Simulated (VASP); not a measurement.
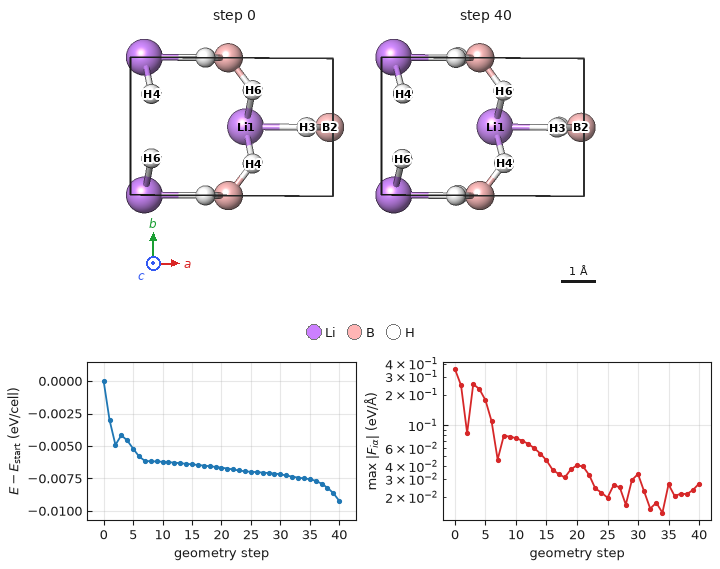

First and last geometry of a relaxation of solid LiBH4 (a generated structure, set up in P1), with the history of the run. The picture is a ball-and-stick view of the conventional cell (2 times the calculation's cell), seen along the c axis. Lengths and directions refer to the drawn axes.

The run lets the atoms move in a fixed cell, from a strained start.

Theory: Kohn-Sham DFT of a periodic cell, optB88-vdW, VASP PAW PBE potentials, recommended, release 54 in VASP.

The input:
```python
from ase import Atoms
from ase.calculators.vasp import Vasp
from ase.optimize import FIRE

atoms = Atoms(
    ['Li', 'B', 'H', 'H', 'H', 'H'],
    cell=[[2.153512, 1.227505, 3.64793], [-2.088983, 1.184191, 3.625253], [-0.005246, -2.386035, 3.62809]],
    scaled_positions=[[0.06828, 0.06828, 0.06828], [0.48348, 0.48348, 0.48348], [0.83708, 0.36992, 0.36992], [0.36992, 0.36992, 0.83708], [0.37131, 0.37131, 0.37131], [0.36992, 0.83708, 0.36992]],
    pbc=True,
)
calc = Vasp(
    directory='calc',
    xc='optb88-vdw',
    pp='PBE',
    setups='recommended',
    pp_version='54',
    prec='Accurate',
    encut=520,
    ediff=1e-07,
    ismear=0,
    sigma=0.01,
    lreal=False,
    lasph=True,
    nelm=60,
    algo='Fast',
    isif=2,
    lwave=True,
    lcharg=False,
    kpts=[6, 6, 6],
    gamma=True,
)
atoms.calc = calc
opt = FIRE(atoms, trajectory='relax.traj')
converged = opt.run(fmax=0.01, steps=40)
print('converged:', converged)

print('energy (eV):', atoms.get_potential_energy())
print('free energy (eV):', atoms.get_potential_energy(force_consistent=True))
print('forces (eV/A):')
print(atoms.get_forces())
print('stress (eV/A^3, Voigt):', atoms.get_stress())
print('Fermi level (eV):', calc.get_fermi_level())
print('cell (A, degrees):', atoms.cell.cellpar())
print('volume (A^3):', atoms.get_volume())
print('scaled positions:')
print(atoms.get_scaled_positions())
```

Command:
```bash
python run.py
```

Q: What do the curves and the structures tell?

A: The relaxation stopped without meeting its thresholds, so the last structure isn't shown to be converged. After 40 geometry steps the energy has fallen by 9.2 meV per cell of the calculation. Largest force component: 0.35 eV/Å at the start, 0.027 eV/Å at the end. The largest move is that of the Li atom, 0.047 Å along [−1 0 −1]. Largest moves by element: Li 0.047 Å, H 0.046 Å, B 0.014 Å. The cell stays as it was. Some distances before and after: H–Li 1.864 → 1.894 Å, B–H 1.242 → 1.218 Å, B–H 1.223 → 1.227 Å. Bond angles that change, for instance: Li–H–B 112.0° → 115.7°, Li–H–B 111.1° → 108.1°. The space group stays P1 (No. 1).

The optB88-vdW relaxation behind this (6 atoms in its input) lasted 52 min of wall time on one MPI rank of AMD EPYC 7R43 (Zen 3). The host was shared with other jobs.
